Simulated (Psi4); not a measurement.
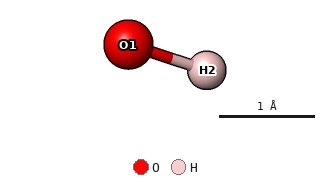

**Figure 1.** The structure as given in the input (ball-and-stick view, seen at a tilt; atoms are numbered from 1 in the order of the input).

**HO: single-point calculation**

The run: single-point calculation of HO, multiplicity 2. Method and program: M06-2X/def2-TZVP, UKS (Psi4 1.11).

The geometry comes from this level: GFN2-xTB.

Input (calc.py)
```python
import psi4

psi4.set_memory(1600000000)
psi4.set_num_threads(1)
psi4.core.set_output_file('ho.out', False)

mol = psi4.geometry("""
0 2
O      0.411770    -0.131830     0.212430
H     -0.411770     0.131830    -0.212430
symmetry c1
""")

options = {'basis': 'def2-TZVP', 'reference': 'uks', 'puream': True, 'scf_type': 'df', 'dft_radial_points': 99, 'dft_spherical_points': 590, 'df_basis_scf': 'def2-universal-jfit', 'maxiter': 100}
psi4.set_options(options)

e = psi4.energy("m06-2x", molecule=mol)
print(f'm06-2x energy: {e:.10f} Eh')
```

Run on 1 thread of Intel Xeon (Granite Rapids), 64 GiB of memory available, shared host.

Run as:
```bash
python calc.py
```

The program's output
```
=> Loading Basis Set <=

    Name: DEF2-TZVP
    Role: ORBITAL
    Keyword: BASIS

         ---------------------------------------------------------
                                   SCF
                              UKS Reference
                        1 Threads,   1525 MiB Core
         ---------------------------------------------------------

  ==> Geometry <==

    Molecular point group: c1
    Full point group: C_inf_v

    Geometry (in Angstrom), charge = 0, multiplicity = 2:

       Center              X                  Y                   Z               Mass
    ------------   -----------------  -----------------  -----------------  -----------------
         O           -0.000000000000    -0.000000000000     0.057107947360    15.994914619570
         H            0.000000000000     0.000000000000    -0.906344566675     1.007825032230

  Running in c1 symmetry.

  Rotational constants: A = ************  B =     19.15524  C =     19.15524 [cm^-1]
  Rotational constants: A = ************  B = 574259.79068  C = 574259.79068 [MHz]
  Nuclear repulsion =    4.394007617076014

  Charge       = 0
  Multiplicity = 2
  Electrons    = 9
  Nalpha       = 5
  Nbeta        = 4

  ==> Algorithm <==

  SCF Algorithm Type is DF.
  DIIS enabled.
  MOM disabled.
  Fractional occupation disabled.
  Guess Type is SAD.
  Energy threshold   = 1.00e-06
  Density threshold  = 1.00e-06
  Integral threshold = 1.00e-12

  ==> Primary Basis <==

  Basis Set: DEF2-TZVP
    Blend: DEF2-TZVP
    Number of shells: 15
    Number of basis functions: 37
    Number of Cartesian functions: 42
    Spherical Harmonics?: true
    Max angular momentum: 3

  ==> DFT Potential <==

   => LibXC <=

    Version 7.1.2

   => Composite Functional: M06-2X <=

    Deriv               =              1
    GGA                 =           TRUE
    Meta                =           TRUE

    Exchange Hybrid     =           TRUE
    MP2 Hybrid          =          FALSE

   => Exchange Functionals <=

    1.0000   XC_HYB_MGGA_X_M06_2X

   => Exact (HF) Exchange <=

    0.5400               HF

   => Correlation Functionals <=

    1.0000   XC_MGGA_C_M06_2X

   => LibXC Density Thresholds  <==

    XC_MGGA_C_M06_2X:  1.00E-12
    XC_HYB_MGGA_X_M06_2X:  1.00E-15

   => Molecular Quadrature <=

    Radial Scheme          =       TREUTLER
    Pruning Scheme         =           NONE
    Nuclear Scheme         =       TREUTLER

    Blocking Scheme        =         OCTREE
    BS radius alpha        =              1
    Pruning alpha          =              1
    Radial Points          =             99
    Spherical Points       =            590
    Total Points           =         113600
    Total Blocks           =            901
    Max Points             =            256
    Max Functions          =             37
    Weights Tolerance      =       1.00E-15

   => Loading Basis Set <=

    Name: DEF2-UNIVERSAL-JFIT
    Role: JKFIT
    Keyword: DF_BASIS_SCF

  ==> Integral Setup <==

  DFHelper Memory: AOs need 0.001 GiB; user supplied 0.833 GiB.
  SCF_SUBTYPE=INCORE selected. In-core MEM_DF algorithm will be used.
  Using in-core AOs.

  ==> MemDFJK: Density-Fitted J/K Matrices <==

    J tasked:                   Yes
    K tasked:                   Yes
    wK tasked:                   No
    Memory [MiB]:               853
    Algorithm:                 Core
    Schwarz Cutoff:           1E-12
    Mask sparsity (%):       0.0000
    Fitting Condition:        1E-10

   => Auxiliary Basis Set <=

  Basis Set: DEF2-UNIVERSAL-JFIT
    Blend: DEF2-UNIVERSAL-JFIT
    Number of shells: 20
    Number of basis functions: 60
    Number of Cartesian functions: 73
    Spherical Harmonics?: true
    Max angular momentum: 4

  Cached 100.0% of DFT collocation blocks in 0.284 [GiB].

  Minimum eigenvalue in the overlap matrix is 1.0209616250E-02.
  Reciprocal condition number of the overlap matrix is 2.4290259850E-03.
    Using symmetric orthogonalization.

  ==> Pre-Iterations <==

  SCF Guess: Superposition of Atomic Densities via on-the-fly atomic UHF (no occupation information).

   -------------------------
    Irrep   Nso     Nmo
   -------------------------
     A         37      37
   -------------------------
    Total      37      37
   -------------------------

  ==> Iterations <==

                           Total Energy        Delta E     RMS |[F,P]|

   @DF-UKS iter SAD:   -75.21653170680132   -7.52165e+01   0.00000e+00
   @DF-UKS iter   1:   -75.70171932671882   -4.85188e-01   7.35106e-03 ADIIS/DIIS
   @DF-UKS iter   2:   -75.71088086262428   -9.16154e-03   6.73883e-03 ADIIS/DIIS
   @DF-UKS iter   3:   -75.73136780649340   -2.04869e-02   3.59014e-04 ADIIS/DIIS
   @DF-UKS iter   4:   -75.73148191867148   -1.14112e-04   9.72517e-05 DIIS
   @DF-UKS iter   5:   -75.73149392609429   -1.20074e-05   3.02444e-05 DIIS
   @DF-UKS iter   6:   -75.73149548743262   -1.56134e-06   6.50379e-06 DIIS
   @DF-UKS iter   7:   -75.73149557424301   -8.68104e-08   1.13401e-06 DIIS
   @DF-UKS iter   8:   -75.73149557706675   -2.82374e-09   1.52327e-07 DIIS
  Energy and wave function converged.

  ==> Post-Iterations <==

   Electrons on quadrature grid:
      Nalpha   =    4.9999999991 ; deviation = -9.354e-10
      Nbeta    =    3.9999999991 ; deviation = -9.422e-10
      Ntotal   =    8.9999999981 ; deviation = -1.878e-09

   @Spin Contamination Metric:   2.649480687E-03
   @S^2 Expected:                7.500000000E-01
   @S^2 Observed:                7.526494807E-01
   @S   Expected:                5.000000000E-01
   @S   Observed:                5.000000000E-01

    Orbital Energies [Eh]
    ---------------------

    Alpha Occupied:

       1A    -19.693040     2A     -1.146818     3A     -0.566007
       4A     -0.503541     5A     -0.440202

    Alpha Virtual:

       6A      0.061694     7A      0.428552     8A      0.460571
       9A      0.467494    10A      0.473712    11A      0.600195
      12A      1.246583    13A      1.269484    14A      1.482758
      15A      1.486190    16A      1.620424    17A      2.092289
      18A      2.112082    19A      2.156169    20A      2.554549
      21A      2.591270    22A      2.605872    23A      2.705416
      24A      3.692860    25A      5.094310    26A      5.095166
      27A      5.116830    28A      5.117757    29A      5.338628
      30A      5.383763    31A      6.074051    32A      6.157290
      33A      6.165973    34A      6.277580    35A      6.335061
      36A      6.894322    37A     43.285180

    Beta Occupied:

       1A    -19.677096     2A     -1.063398     3A     -0.533742
       4A     -0.404703

    Beta Virtual:

       5A     -0.097750     6A      0.061809     7A      0.422911
       8A      0.463941     9A      0.465536    10A      0.474924
      11A      0.594928    12A      1.278264    13A      1.279876
      14A      1.526653    15A      1.534258    16A      1.624031
      17A      2.107275    18A      2.114623    19A      2.164857
      20A      2.607789    21A      2.627083    22A      2.664664
      23A      2.749358    24A      3.714303    25A      5.122910
      26A      5.125791    27A      5.150192    28A      5.177136
      29A      5.388312    30A      5.393188    31A      6.154726
      32A      6.267229    33A      6.277981    34A      6.355913
      35A      6.389124    36A      6.915276    37A     43.282530

    Final Occupation by Irrep:
              A
    DOCC [     4 ]
    SOCC [     1 ]
    NA   [     5 ]
    NB   [     4 ]

  @DF-UKS Final Energy:   -75.73149557706675

   => Energetics <=

    Nuclear Repulsion Energy =              4.3940076170760136
    One-Electron Energy =                -112.7070436150941362
    Two-Electron Energy =                  36.8285120098535543
    DFT Exchange-Correlation Energy =      -4.2469715889021842
    Empirical Dispersion Energy =           0.0000000000000000
    VV10 Nonlocal Energy =                  0.0000000000000000
    Total Energy =                        -75.7314955770667524

  UHF NO Occupations:
  HONO-2 :    3  A 1.9996122
  HONO-1 :    4  A 1.9994252
  HONO-0 :    5  A 1.0000000
  LUNO+0 :    6  A 0.0005748
  LUNO+1 :    7  A 0.0003878
  LUNO+2 :    8  A 0.0003624
  LUNO+3 :    9  A 0.0000001

Computation Completed

Properties will be evaluated at   0.000000,   0.000000,   0.000000 [a0]

Properties computed using the SCF density matrix

 Multipole Moments:

 ------------------------------------------------------------------------------------
     Multipole            Electronic (a.u.)      Nuclear  (a.u.)        Total (a.u.)
 ------------------------------------------------------------------------------------

 L = 1.  Multiply by 2.5417464519 to convert [e a0] to [Debye]
 Dipole X            :         -0.0000000            0.0000000           -0.0000000
 Dipole Y            :         -0.0000000            0.0000000           -0.0000000
 Dipole Z            :          0.1453927           -0.8493960           -0.7040033
 Magnitude           :                                                    0.7040033

 ------------------------------------------------------------------------------------

	total time  =          3 seconds =       0.05 minutes
```

Standard output
```
m06-2x energy: -75.7314955771 Eh
```

Summary

- outcome: converged
- total energy: −75.731496 hartree
- basis functions: 37
- ⟨S²⟩: 0.753
- dipole moment: 1.79 D
- wall time: 4.2 s
- peak memory: 0.5 GiB

Notes

These settings are looser than, or depart from, a standard set-up, so the numbers are not reference values for this system. The record of the run, not the program, notes: Coulomb fitting set used for exchange.
